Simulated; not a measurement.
# BaS (001) on Al(100): work function and capacitance

How does BaS (001) on Al(100) act as a gate dielectric or work-function layer?

Program: an electronic-structure code. Level of theory: plane-wave DFT, PBE-D3(BJ), built-in PAW. Results are calculated unless marked as measured.

## 1. The structure

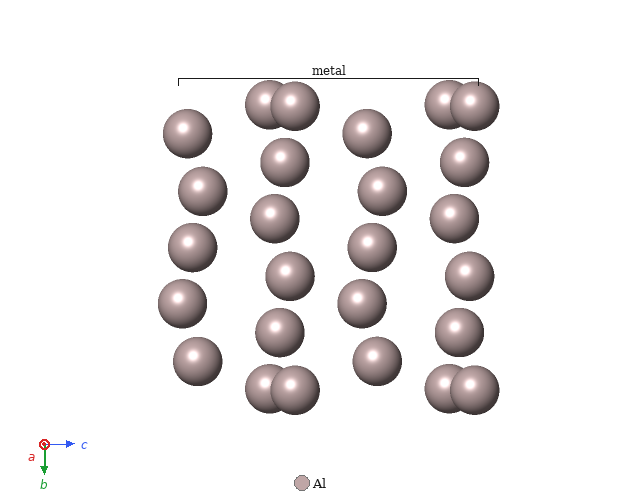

The starting structure, seen from the side, with the c axis across the page (aluminium light grey). Some periodic images of atoms are drawn too.

The cell holds 20 atoms: 20 Al. Its edges and angles: a = 6.390 Å, b = 6.390 Å, c = 24.085 Å, α = 90.0°, β = 90.0°, γ = 90.0°. Vacuum lies along c.

## 2. The bare metal

The metal alone, strained to the film's lattice, gives the work function from which the change is counted. The dipole correction removes the false field that a one-sided slab makes across the periodic vacuum, so each face gets a flat vacuum level of its own.

input.yaml reads:

```yaml
crystal:
  lattice:
    - [6.3899999975, 0.0, 0.0]
    - [0.0, 6.3899999975, 0.0]
    - [0.0, 0.0, 24.0853507862]
  atoms:
    - { symbol: Al, position: [0.1, 0.7, 0.3736711198] }
    - { symbol: Al, position: [0.3, 0.1, 0.3736711198] }
    - { symbol: Al, position: [0.5, 0.5, 0.3736711198] }
    - { symbol: Al, position: [0.7, 0.9, 0.3736711198] }
    - { symbol: Al, position: [0.9, 0.3, 0.3736711198] }
    - { symbol: Al, position: [0.0, 0.0, 0.4578903733] }
    - { symbol: Al, position: [0.2, 0.4, 0.4578903733] }
    - { symbol: Al, position: [0.4, 0.8, 0.4578903733] }
    - { symbol: Al, position: [0.6, 0.2, 0.4578903733] }
    - { symbol: Al, position: [0.8, 0.6, 0.4578903733] }
    - { symbol: Al, position: [0.1, 0.7, 0.5421096267] }
    - { symbol: Al, position: [0.3, 0.1, 0.5421096267] }
    - { symbol: Al, position: [0.5, 0.5, 0.5421096267] }
    - { symbol: Al, position: [0.7, 0.9, 0.5421096267] }
    - { symbol: Al, position: [0.9, 0.3, 0.5421096267] }
    - { symbol: Al, position: [0.0, 0.0, 0.6263288802] }
    - { symbol: Al, position: [0.2, 0.4, 0.6263288802] }
    - { symbol: Al, position: [0.4, 0.8, 0.6263288802] }
    - { symbol: Al, position: [0.6, 0.2, 0.6263288802] }
    - { symbol: Al, position: [0.8, 0.6, 0.6263288802] }
kpoints:
  mp_grid: { grid: [6, 6, 1] }
hamiltonian:
  xc: pbe
  dispersion: d3bj
scf:
  occupations: { method: fermi_dirac, width: 0.1 }
  convergence: { dr2_threshold: 1.0e-09 }
efield:
  axis: 3
  dipole_correction: true
  ramp_position: 0.97
  ramp_width: 0.06
relax:
  f_tol: 0.01
  max_steps: 90
  constraints: [{ sites: [0, 1, 2, 3, 4, 5, 6, 7, 8, 9] }]
output:
  write_potential: true
  write_density: true
  volumetric_format: npy
```

Command:

```console
$ dft run input.yaml --threads 4 --pin off --max-ram 12288MiB --backend cpu --events-out ev --progress --plain --runs-dir out
```

Numbers of over 12 decimals in the logs are rounded to 6 here.

Output:

```text
Engine: dft, aarch64-unknown-linux-gnu
Pseudopotentials: kind: paw
Pseudopotential: Al, paw, valence charge 3, recommended cutoff 420 eV (normal), Al.paw
Functional definition: PBE
  parameter kappa = 0.804
  parameter beta = 0.066725
  exchange = pbe_x(kappa = kappa, mu = beta*pi^2/3)
  correlation = pbe_c(beta = beta)
Crystal: 20 atoms, lattice volume = 983.455 Å³
Basis set: ecut = 420 eV, 19245 PW (Γ), exchange–correlation on 90×90×324 points (8 copies of the dense FFT grid, shifted against one another)
Bands: 50, of which v1, the nominal top of the filled ones, is band 30 counted from 1 (29 counted from 0)
Symmetry: 20 space group operations
k-points: 11 of 36
Non-local potential: Al, projectors of the file, l = 0: 2, l = 1: 2, l = 2: 1
PAW form: soft (Blöchl's): semilocal exchange-correlation on the pseudo side does not see the compensation charge
PAW one-centre angular grid: Al, 110 points (default); XC on 64 Gauss nodes
Initial density: superposition of atomic densities (neutral atoms: chi_scale 0, normalization atom), corrected by the library's trained network
Initial wavefunctions: pseudopotential atomic-orbital guess
Functional: x = pbe(κ = 0.804, μ = 0.219515), c = pbe(β = 0.066725)
SCF iter   1: F=—  HF=-10750.153084 eV  |F-HF|=—  |Δ(HF+E_count)|=         —  Δρ=1.12e-3  dr2=1.13e-1  ethr=1.77e-3  p=0.000 e·Å  D=3.17e-14 V/Å  ΔV_dip=-0.00 eV  dr2_dipole=5.91e-7  V_vac-E_F(+/−)=4.22/4.22 eV  ⟨swp⟩=9.3  Hψ=3248  notcnv=0  defer=2
efield: sawtooth ramp at fractional position 0.9700 (set: `efield.ramp_position`, or a place that a band, a saddle search or an elastic batch's reference lends), width 0.0600; the density the first Hamiltonian is built on has a dipole p = 0.000 e·Å; the dipole correction subtracts the counter field D = 3.17e-14 V/Å, which shifts the + side's vacuum level by -0.00 eV against the − side's; the planar-averaged density in the ramp window peaks in size at 6.9e-6 e/Å³
preconditioner: auto → LDOS  [metal: Δε(μ)=0.033 eV  Ē_g=6.099 eV  σ=0.100 eV  W_gap=0.08  n_scr=84 (ndim 8)  ℏωp=9.2 eV  f_vac=0.539  D(μ)=9.37/eV (n_scr^D=38)  β→1.0]
SCF iter   2: F=—  HF=-10750.147010 eV  |F-HF|=—  |Δ(HF+E_count)|=   6.07e-3  Δρ=3.28e-4  dr2=1.35e-3  ethr=1.88e-4  p=0.000 e·Å  D=2.21e-5 V/Å  ΔV_dip=-0.00 eV  dr2_dipole=7.76e-7  V_vac-E_F(+/−)=4.35/4.35 eV  ⟨swp⟩=2.1  Hψ=863  notcnv=0  defer=7
SCF iter   3: F=—  HF=-10750.147631 eV  |F-HF|=—  |Δ(HF+E_count)|=   6.20e-4  Δρ=5.79e-5  dr2=2.08e-4  ethr=2.25e-6  p=-0.000 e·Å  D=-1.94e-6 V/Å  ΔV_dip=0.00 eV  dr2_dipole=5.21e-9  V_vac-E_F(+/−)=4.35/4.35 eV  ⟨swp⟩=2.4  Hψ=939  notcnv=0  defer=7
SCF iter   4: F=—  HF=-10750.147641 eV  |F-HF|=—  |Δ(HF+E_count)|=   1.00e-5  Δρ=1.50e-5  dr2=1.53e-5  ethr=3.46e-7  p=-0.000 e·Å  D=-3.51e-7 V/Å  ΔV_dip=0.00 eV  dr2_dipole=3.11e-10  V_vac-E_F(+/−)=4.35/4.35 eV  ⟨swp⟩=2.1  Hψ=662  notcnv=0  defer=7
SCF iter   5: F=—  HF=-10750.147565 eV  |F-HF|=—  |Δ(HF+E_count)|=   7.61e-5  Δρ=2.50e-6  dr2=2.50e-7  ethr=2.55e-8  p=-0.000 e·Å  D=-2.57e-7 V/Å  ΔV_dip=0.00 eV  dr2_dipole=5.50e-10  V_vac-E_F(+/−)=4.35/4.35 eV  ⟨swp⟩=2.9  Hψ=906  notcnv=0  defer=7
SCF iter   6: F=—  HF=-10750.147607 eV  |F-HF|=—  |Δ(HF+E_count)|=   4.21e-5  Δρ=9.80e-7  dr2=2.36e-8  ethr=4.17e-10  p=0.000 e·Å  D=3.16e-7 V/Å  ΔV_dip=-0.00 eV  dr2_dipole=7.96e-11  V_vac-E_F(+/−)=4.35/4.35 eV  ⟨swp⟩=2.8  Hψ=960  notcnv=0  defer=7
SCF iter   7: F=—  HF=-10750.147607 eV  |F-HF|=—  |Δ(HF+E_count)|=   3.90e-8  Δρ=3.09e-7  dr2=7.75e-9  ethr=3.94e-11  p=-0.000 e·Å  D=-8.11e-9 V/Å  ΔV_dip=0.00 eV  dr2_dipole=5.97e-12  V_vac-E_F(+/−)=4.35/4.35 eV  ⟨swp⟩=2.4  Hψ=930  notcnv=0  defer=7
SCF iter   8: F=-10750.147607 eV  HF=-10750.147607 eV  |F-HF|=3.66e-10  |Δ(HF+E_count)|=   1.09e-8  Δρ=8.67e-8  dr2=6.56e-10  ethr=1.67e-12  p=0.000 e·Å  D=1.86e-9 V/Å  ΔV_dip=-0.00 eV  dr2_dipole=1.02e-12  V_vac-E_F(+/−)=4.35/4.35 eV  ⟨swp⟩=8.0  Hψ=3247  notcnv=0
SCF 1 converged in 8 iterations: F = -10750.147607 eV  dr2 = 6.56e-10
  greatest PAW one-centre occupation: 0.476 electrons in one spin orbital (limit 2), on the Al atom at site 19 (counted from 0), in its partial waves of l = 0
relax step   1: F+E_penalty+E_count = -10750.14760676 eV  Δ(F+E_penalty+E_count) = +0.000e0 eV  max|allowed force component| = 1.265e-1 eV/Å  Δτ_max = 0.0000 Å  (8 SCF iters, accepted)
Initial density: handed on by an earlier stage of this run
Initial wavefunctions: those handed on with the density
iter 1 solved again at ethr=1.13e-4 eV; its pass at ethr=3.10e-3 eV (dr2=6.76e-2 eV) is discarded
SCF iter   1: F=—  HF=-10750.162489 eV  |F-HF|=—  |Δ(HF+E_count)|=         —  Δρ=7.41e-4  dr2=6.81e-2  ethr=1.13e-4  p=0.000 e·Å  D=2.21e-9 V/Å  ΔV_dip=-0.00 eV  dr2_dipole=1.04e-2  V_vac-E_F(+/−)=4.37/4.37 eV  ⟨swp⟩=1.0  Hψ=1835  notcnv=0  defer=18
efield: sawtooth ramp at fractional position 0.9700 (set: `efield.ramp_position`, or a place that a band, a saddle search or an elastic batch's reference lends), width 0.0600; the density the first Hamiltonian is built on has a dipole p = 0.000 e·Å; the dipole correction subtracts the counter field D = 2.21e-9 V/Å, which shifts the + side's vacuum level by -0.00 eV against the − side's; the planar-averaged density in the ramp window peaks in size at 1.2e-7 e/Å³
preconditioner: auto → LDOS  [metal: Δε(μ)=0.015 eV  Ē_g=6.102 eV  σ=0.100 eV  W_gap=0.04  n_scr=84 (ndim 8)  ℏωp=9.2 eV  f_vac=0.538  D(μ)=9.11/eV (n_scr^D=36)  β→1.0]
SCF iter   2: F=—  HF=-10750.156012 eV  |F-HF|=—  |Δ(HF+E_count)|=   6.48e-3  Δρ=2.45e-4  dr2=1.03e-3  ethr=1.13e-4  p=0.001 e·Å  D=2.18e-4 V/Å  ΔV_dip=-0.01 eV  dr2_dipole=1.85e-5  V_vac-E_F(+/−)=4.35/4.36 eV  ⟨swp⟩=1.5  Hψ=622  notcnv=0  defer=18
SCF iter   3: F=—  HF=-10750.156042 eV  |F-HF|=—  |Δ(HF+E_count)|=   3.02e-5  Δρ=7.22e-5  dr2=2.13e-4  ethr=1.71e-6  p=0.002 e·Å  D=4.57e-4 V/Å  ΔV_dip=-0.01 eV  dr2_dipole=1.98e-8  V_vac-E_F(+/−)=4.35/4.36 eV  ⟨swp⟩=3.3  Hψ=1209  notcnv=0  defer=18
SCF iter   4: F=—  HF=-10750.156025 eV  |F-HF|=—  |Δ(HF+E_count)|=   1.68e-5  Δρ=2.15e-5  dr2=2.08e-5  ethr=3.55e-7  p=0.002 e·Å  D=3.42e-4 V/Å  ΔV_dip=-0.01 eV  dr2_dipole=1.16e-7  V_vac-E_F(+/−)=4.35/4.36 eV  ⟨swp⟩=2.4  Hψ=824  notcnv=0  defer=18
SCF iter   5: F=—  HF=-10750.155953 eV  |F-HF|=—  |Δ(HF+E_count)|=   7.28e-5  Δρ=4.05e-6  dr2=7.05e-7  ethr=3.46e-8  p=0.002 e·Å  D=3.18e-4 V/Å  ΔV_dip=-0.01 eV  dr2_dipole=3.41e-11  V_vac-E_F(+/−)=4.35/4.36 eV  ⟨swp⟩=2.6  Hψ=878  notcnv=0  defer=18
SCF iter   6: F=—  HF=-10750.155994 eV  |F-HF|=—  |Δ(HF+E_count)|=   4.10e-5  Δρ=6.78e-7  dr2=1.85e-8  ethr=1.18e-9  p=0.002 e·Å  D=3.10e-4 V/Å  ΔV_dip=-0.01 eV  dr2_dipole=1.84e-10  V_vac-E_F(+/−)=4.35/4.36 eV  ⟨swp⟩=2.5  Hψ=966  notcnv=0  defer=18
SCF iter   7: F=-10750.155994 eV  HF=-10750.155994 eV  |F-HF|=3.62e-9  |Δ(HF+E_count)|=   2.92e-8  Δρ=1.46e-7  dr2=5.14e-10  ethr=1.67e-12  p=0.002 e·Å  D=3.07e-4 V/Å  ΔV_dip=-0.01 eV  dr2_dipole=3.88e-11  V_vac-E_F(+/−)=4.35/4.36 eV  ⟨swp⟩=10.1  Hψ=3571  notcnv=0
SCF 2 converged in 7 iterations: F = -10750.155994 eV  dr2 = 5.14e-10
  greatest PAW one-centre occupation: 0.477 electrons in one spin orbital (limit 2), on the Al atom at site 19 (counted from 0), in its partial waves of l = 0
relax step   2: F+E_penalty+E_count = -10750.15599364 eV  Δ(F+E_penalty+E_count) = -8.387e-3 eV  max|allowed force component| = 2.693e-2 eV/Å  Δτ_max = 0.0391 Å  (7 SCF iters, accepted)
SCF iter   1: F=—  HF=-10750.156640 eV  |F-HF|=—  |Δ(HF+E_count)|=         —  Δρ=1.31e-4  dr2=2.11e-3  ethr=3.81e-5  p=0.002 e·Å  D=3.07e-4 V/Å  ΔV_dip=-0.01 eV  dr2_dipole=3.03e-4  V_vac-E_F(+/−)=4.35/4.36 eV  ⟨swp⟩=2.6  Hψ=1175  notcnv=0  defer=17
efield: sawtooth ramp at fractional position 0.9700 (set: `efield.ramp_position`, or a place that a band, a saddle search or an elastic batch's reference lends), width 0.0600; the density the first Hamiltonian is built on has a dipole p = 0.002 e·Å; the dipole correction subtracts the counter field D = 3.07e-4 V/Å, which shifts the + side's vacuum level by -0.01 eV against the − side's; the planar-averaged density in the ramp window peaks in size at 6.3e-8 e/Å³
preconditioner: auto → LDOS  [metal: Δε(μ)=0.052 eV  Ē_g=6.097 eV  σ=0.100 eV  W_gap=0.13  n_scr=84 (ndim 8)  ℏωp=9.2 eV  f_vac=0.538  D(μ)=9.22/eV (n_scr^D=36)  β→1.0]
SCF iter   2: F=—  HF=-10750.156436 eV  |F-HF|=—  |Δ(HF+E_count)|=   2.04e-4  Δρ=4.07e-5  dr2=2.63e-5  ethr=3.52e-6  p=0.001 e·Å  D=2.64e-4 V/Å  ΔV_dip=-0.01 eV  dr2_dipole=1.49e-6  V_vac-E_F(+/−)=4.35/4.36 eV  ⟨swp⟩=1.0  Hψ=638  notcnv=0  defer=17
SCF iter   3: F=—  HF=-10750.156362 eV  |F-HF|=—  |Δ(HF+E_count)|=   7.38e-5  Δρ=1.23e-5  dr2=5.62e-6  ethr=4.38e-8  p=0.001 e·Å  D=2.43e-4 V/Å  ΔV_dip=-0.01 eV  dr2_dipole=9.29e-11  V_vac-E_F(+/−)=4.35/4.36 eV  ⟨swp⟩=3.3  Hψ=1182  notcnv=0  defer=17
SCF iter   4: F=—  HF=-10750.156401 eV  |F-HF|=—  |Δ(HF+E_count)|=   3.96e-5  Δρ=2.46e-6  dr2=8.32e-8  ethr=9.37e-9  p=0.001 e·Å  D=2.59e-4 V/Å  ΔV_dip=-0.01 eV  dr2_dipole=8.65e-10  V_vac-E_F(+/−)=4.35/4.36 eV  ⟨swp⟩=2.5  Hψ=845  notcnv=0  defer=17
SCF iter   5: F=—  HF=-10750.156402 eV  |F-HF|=—  |Δ(HF+E_count)|=   2.02e-7  Δρ=4.48e-7  dr2=6.28e-9  ethr=1.39e-10  p=0.001 e·Å  D=2.58e-4 V/Å  ΔV_dip=-0.01 eV  dr2_dipole=2.23e-10  V_vac-E_F(+/−)=4.35/4.36 eV  ⟨swp⟩=2.6  Hψ=1030  notcnv=0  defer=17
SCF iter   6: F=-10750.156402 eV  HF=-10750.156402 eV  |F-HF|=1.12e-9  |Δ(HF+E_count)|=   1.79e-8  Δρ=8.72e-8  dr2=2.45e-10  ethr=1.67e-12  p=0.001 e·Å  D=2.60e-4 V/Å  ΔV_dip=-0.01 eV  dr2_dipole=8.93e-13  V_vac-E_F(+/−)=4.35/4.36 eV  ⟨swp⟩=9.5  Hψ=3198  notcnv=0
SCF 3 converged in 6 iterations: F = -10750.156402 eV  dr2 = 2.45e-10
relax step   3: F+E_penalty+E_count = -10750.15640159 eV  Δ(F+E_penalty+E_count) = -4.079e-4 eV  max|allowed force component| = 4.742e-4 eV/Å  Δτ_max = 0.0069 Å  (6 SCF iters, accepted)
NSCF: frozen V_eff on 11 k-points
the search or the solves at the SCF's close seem to have found levels that the self-consistency loop had missed (the run counts 1). By its estimate they hold under 1e-12 electrons; where the run keeps them, the occupations were computed again with them
WARN: The output density's exchange-correlation potential varies sharply where the density is thin. Do not read a vacuum level from v_tot or v_xc, or from such a field of the output density. On a cell that repeats whose density bears no net charge and no dipole along the vacuum's axis use v_es (v_loc + v_h of the components); under efield.dipole_correction with no amplitude use v_es + v_field, which holds any externa [...]
SCF converged after 6 iterations
Free energy (F): -10750.156402 eV
Harris-Foulkes:  -10750.156402 eV  (|F-HF|=1.12e-9)
Internal energy: -10749.861235 eV  (E = F + TS)
E sigma→0 (E₀):  -10750.008818 eV
Entropy (-TS):   -0.295167 eV (-14.758 meV/atom)
Fermi energy:    -0.185184 eV
Dipole field:    D = 0.000259 V/Å  (p = 0.001408 e·Å, saw-weighted, corrected)
Work function:   Φ+ = 4.3535 eV   Φ− = 4.3597 eV
Levels:          The Fermi level and band energies are counted from a zero that moves with the ramp; work functions are not
--- Per-component energies (eV) ---
  E_band       = -253.070527
  E_kinetic    = 430.070737
  E_local      = -13912.228237  (includes V_loc(G=0)·N_el)
  E_nonlocal   = 210.196830
  E_hartree    = 6825.527190
  E_xc         = -780.189829
  E_vxc        = -559.558254  (∫ρ·V_xc dr)
  E_paw        = -9345.864649  (= ΣΔE_a)
  E_vpaw       = -72.605251  (= ΣTr[D̂ρ^β])
  E_aug_tail   = -0.000043  (compensation charges beyond the density's cutoff)
  E_efield     = 0.000000  (sawtooth field / dipole correction)
  E_vefield    = 0.000174  (∫n·V_field dr)
  E_ewald      = 5827.441137
  E_disp       = -4.814369  (pairwise vdW)
  E_smearing   = -0.295167  (= −TS)
  E_closure    = -0.000000  (closes the sum)
  Σ components = -10750.156402   (vs F -10750.156402, Δ=0.00e0)
--- Forces (eV/Å), atoms counted from 1 ---
  atom   1  Al    -0.00000000     0.00000000    -0.04535406
  atom   2  Al    -0.00000000     0.00000000    -0.04535406
  atom   3  Al    -0.00000000     0.00000000    -0.04535406
  atom   4  Al    -0.00000000     0.00000000    -0.04535406
  atom   5  Al     0.00000000     0.00000000    -0.04535406
  atom   6  Al    -0.00000000    -0.00000000     0.04486623
  atom   7  Al    -0.00000000    -0.00000000     0.04486623
  atom   8  Al    -0.00000000    -0.00000000     0.04486623
  atom   9  Al    -0.00000000    -0.00000000     0.04486623
  atom  10  Al    -0.00000000    -0.00000000     0.04486623
  atom  11  Al    -0.00000000     0.00000000     0.00047423
  atom  12  Al    -0.00000000     0.00000000     0.00047423
  atom  13  Al    -0.00000000     0.00000000     0.00047423
  atom  14  Al    -0.00000000     0.00000000     0.00047423
  atom  15  Al    -0.00000000     0.00000000     0.00047423
  atom  16  Al     0.00000000    -0.00000000     0.00001337
  atom  17  Al     0.00000000    -0.00000000     0.00001337
  atom  18  Al     0.00000000     0.00000000     0.00001337
  atom  19  Al     0.00000000    -0.00000000     0.00001337
  atom  20  Al     0.00000000    -0.00000000     0.00001337
  max |Σ_I F_I| component: 1.14e-6 eV/Å
--- Band table (eV; the first three rows and the last of 11) ---
  k-point 0: bands = [... 26 lower, -1.0352, -1.0352, -1.0352, -0.2894, -0.2894, -0.2894, -0.2894, 1.1565, ... 16 higher]
  k-point 1: bands = [... 26 lower, -1.2376, -1.1956, -0.8927, -0.7660, 0.2169, 0.2837, 0.7946, 0.8469, ... 16 higher]
  k-point 2: bands = [... 26 lower, -0.6688, -0.6407, -0.5477, -0.3990, -0.2168, 0.2246, 0.4751, 0.5535, ... 16 higher]
  k-point 10: bands = [... 26 lower, -0.7611, -0.7611, -0.7611, -0.7611, -0.3779, -0.3779, -0.3779, -0.3779, ... 16 higher]
--- Relaxed structure (3 steps of the walk, 3 accepted, 0 SCFs on fresh bases) ---
  F+E_penalty+E_count = -10750.15640159 eV   max|allowed force component| = 4.742e-4 eV/Å
  atoms:
    - { symbol: Al, position: [0.100000, 0.7, 0.373671] }
    - { symbol: Al, position: [0.3, 0.100000, 0.373671] }
    - { symbol: Al, position: [0.5, 0.5, 0.373671] }
    - { symbol: Al, position: [0.7, 0.9, 0.373671] }
    - { symbol: Al, position: [0.9, 0.3, 0.373671] }
    - { symbol: Al, position: [0.0, 0.0, 0.4578903733] }
    - { symbol: Al, position: [0.200000, 0.400000, 0.4578903733] }
    - { symbol: Al, position: [0.400000, 0.800000, 0.4578903733] }
    - { symbol: Al, position: [0.6, 0.200000, 0.4578903733] }
    - { symbol: Al, position: [0.800000, 0.6, 0.4578903733] }
    - { symbol: Al, position: [0.100000, 0.7, 0.540775] }
    - { symbol: Al, position: [0.3, 0.100000, 0.540775] }
    - { symbol: Al, position: [0.5, 0.5, 0.540775] }
    - { symbol: Al, position: [0.7, 0.9, 0.540775] }
    - { symbol: Al, position: [0.9, 0.3, 0.540775] }
    - { symbol: Al, position: [0, 0, 0.625807] }
    - { symbol: Al, position: [0.200000, 0.400000, 0.625807] }
    - { symbol: Al, position: [0.400000, 0.800000, 0.625807] }
    - { symbol: Al, position: [0.6, 0.200000, 0.625807] }
    - { symbol: Al, position: [0.800000, 0.6, 0.625807] }
```

Run time: 36 s. Hardware: 4 threads of Arm Neoverse V1, shared host; peak memory 1.5 GiB; 2.3 min of CPU time.

Relaxation path:

```tsv
step	energy less that of the first step (eV)	largest force component (eV/Å)
1	0.0000	0.1265
2	-0.0084	0.0269
3	-0.0088	0.0005
```

The run keeps the 20 symmetry operations that it works with, so distortions that break them were not tested.

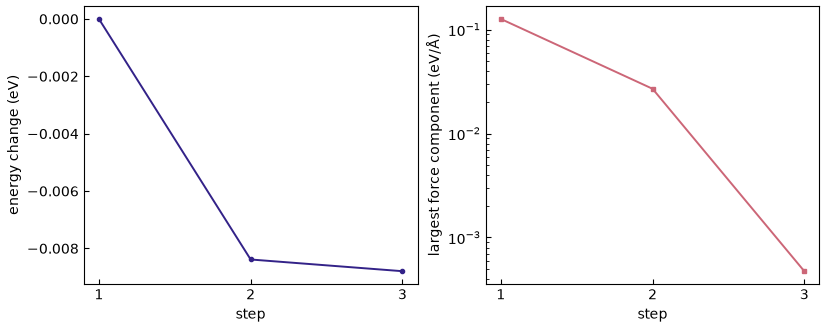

Energy and largest force along the relaxation.

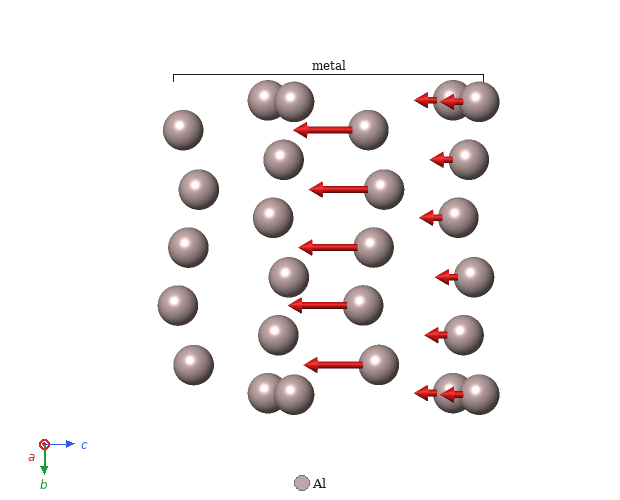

Displacements in the relaxation, exaggerated; the longest in the cell stands for 0.03 Å. Some periodic images of atoms are drawn too.

The atoms that moved most (Å):

```tsv
atom	dx	dy	dz	length
Al13	0.000	0.000	-0.032	0.032
Al14	0.000	0.000	-0.032	0.032
Al11	0.000	0.000	-0.032	0.032
Al15	0.000	0.000	-0.032	0.032
Al12	0.000	0.000	-0.032	0.032
Al16	0.000	0.000	-0.013	0.013
Al18	0.000	0.000	-0.013	0.013
Al17	0.000	0.000	-0.013	0.013
```

Numbers from this step:

```
energy at zero smearing   : -10750.0088 eV
work function, upper face : 4.353 eV
dipole along the normal   : 0.001408 e·Å
```

Running mean over 2.028 and then 3.195 Å of the planar mean; the ramp of the sawtooth is left out. Table of electron's electrostatic potential energy less the Fermi level by z:

```tsv
z (Å)	electron's electrostatic potential energy less the Fermi level (eV)
3	4.36
4	4.36
5	4.32
6	3.94
7	2.29
8	-0.347
9	-2.89
10	-4.34
11	-4.62
12	-4.63
13	-4.59
14	-4.34
15	-3.01
16	-0.533
17	2.11
18	3.87
19	4.31
20	4.35
21	4.35
```

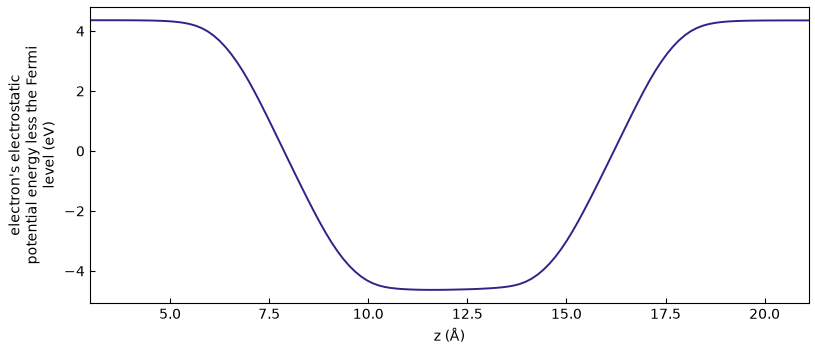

Electron's electrostatic potential energy less the Fermi level against z.

The relaxation took 3 steps and lowered the energy by 0.0088 eV; the largest force on the free atoms ends at 4.7e-4 eV/Å.

The work function of the upper face is 4.35 eV.

(Part 1 of 6 ends here.)

[Logs are printed without paths, hosts, clocks, repeated set-up lines and the standing remarks that a program may print on its own settings, such as how far it seeks lower states.]

[Hosts, paths, dates, database ids (printed as entryN), source tags and the programs' standing remarks are cut or masked in the printed files.]

[Maps of the electrostatic potential energy from the program leave out the sawtooth potential of an applied field or a dipole correction, so their vacuum need not be flat; planar profiles and work functions include it.]
